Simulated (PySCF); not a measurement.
## Electronic structure of C₁₀H₉NO₅W (W(CNtBu)(CO)5) in real space

```xyz
26

W    -0.0103   -0.0108   -2.6404
C    -0.0185    0.0002   -0.5131
N    -0.0196    0.0052    0.6577
C    -0.0082    0.0103    2.0870
C     1.4479    0.1037    2.5490
C    -0.8093    1.2241    2.5641
C    -0.6506   -1.2919    2.5711
H     1.9154    1.0276    2.1794
H     1.4871    0.1071    3.6480
H     2.0295   -0.7536    2.1807
H    -0.8167    1.2537    3.6632
H    -1.8484    1.1693    2.2088
H    -0.3620    2.1569    2.1919
H    -0.0894   -2.1631    2.2037
H    -1.6881   -1.3698    2.2153
H    -0.6550   -1.3163    3.6702
C     0.0056   -0.0222   -4.6898
O     0.0176   -0.0288   -5.8366
C     2.0548   -0.0087   -2.6091
O     3.1995   -0.0120   -2.5880
C    -2.0764   -0.0160   -2.6387
O    -3.2212   -0.0177   -2.6323
C    -0.0133    2.0554   -2.6380
O    -0.0136    3.2005   -2.6338
C    -0.0028   -2.0763   -2.6114
O     0.0044   -3.2209   -2.5888
```

Geometry: PBE0-D3(BJ)/def2-SVP; core potentials replace the inner electrons of W.

All numbers below come from CAM-B3LYP/def2-SVPD, SCF density, gas phase, scalar-relativistic core potentials on the heavy atoms (PySCF).

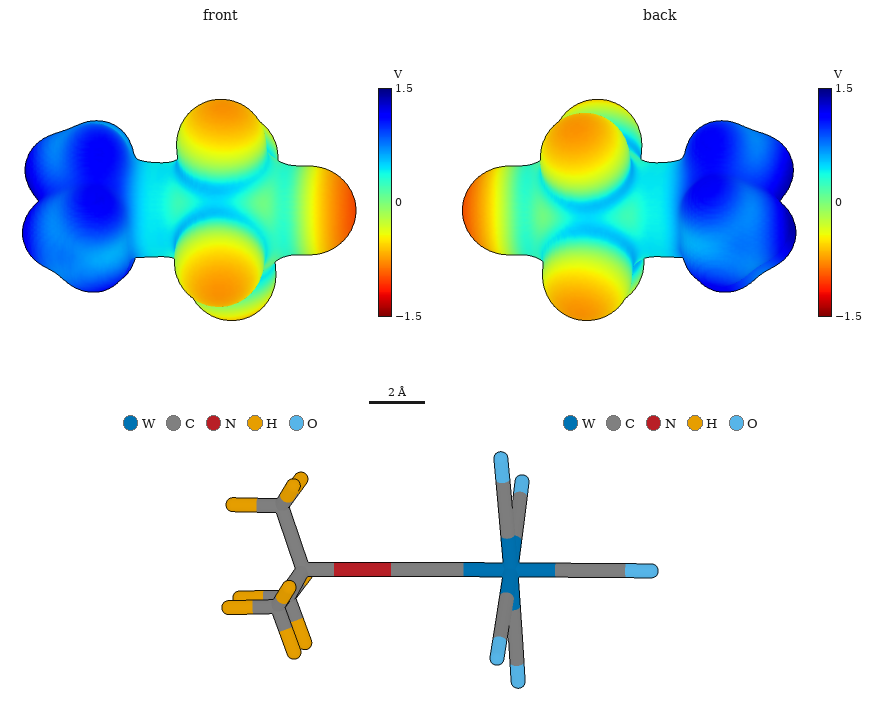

Figure 1. The molecular electrostatic potential painted on the density surface at 0.002 e/bohr³, seen from the front and from behind; red is negative and blue positive. The bare structure is drawn below in the same view.

Which sites attract a positive test charge, and which a negative one?

Answer. A positive charge is drawn to the negative regions and a negative charge to the positive ones. The most negative region (about −1.0 V, or −23 kcal/mol for a unit charge) lies over O18, the most positive (about +1.4 V, or +32 kcal/mol for a unit charge) over H9, H11 and H16.

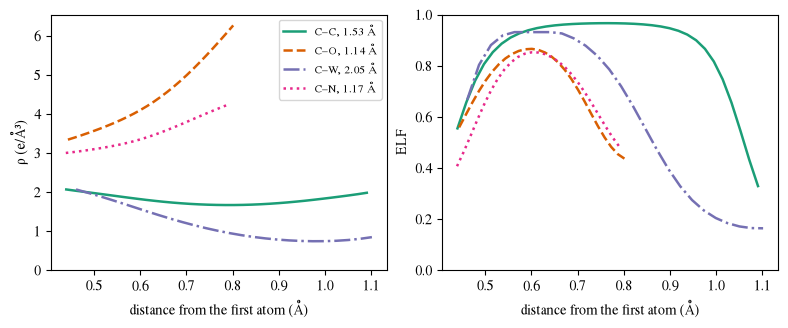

Figure 2. Electron density and electron localisation function along straight lines between neighbouring atoms. The curves leave out the atomic cores.

Compare the contacts.

Answer. C–C (1.53 Å): ρ is about 1.7 e/Å³ halfway; the ELF peaks at about 0.95 between the atoms (localised, covalent bonding).
C–O (1.14 Å): ρ at the midpoint is about 3.9 e/Å³; the ELF peaks at about 0.85 between the atoms; a short, multiple covalent bond.
C–W (2.05 Å): ρ is about 0.75 e/Å³ halfway; the ELF peaks at about 0.95 in the valence shell of C, 0.6 Å from its nucleus, and is about 0.20 at the midpoint.
C–N (1.17 Å): the density is about 3.3 e/Å³ at the midpoint; the ELF peaks at about 0.85 between the atoms (a short, multiple covalent bond).

Cost: the TDDFT CAM-B3LYP/def2-SVPD run behind this (26 atoms in its input) took 3.7 min (wall time) on 2 threads of Intel Xeon 6975P-C, with a peak memory of 4.5 GiB. The host was shared, so the time is rough.
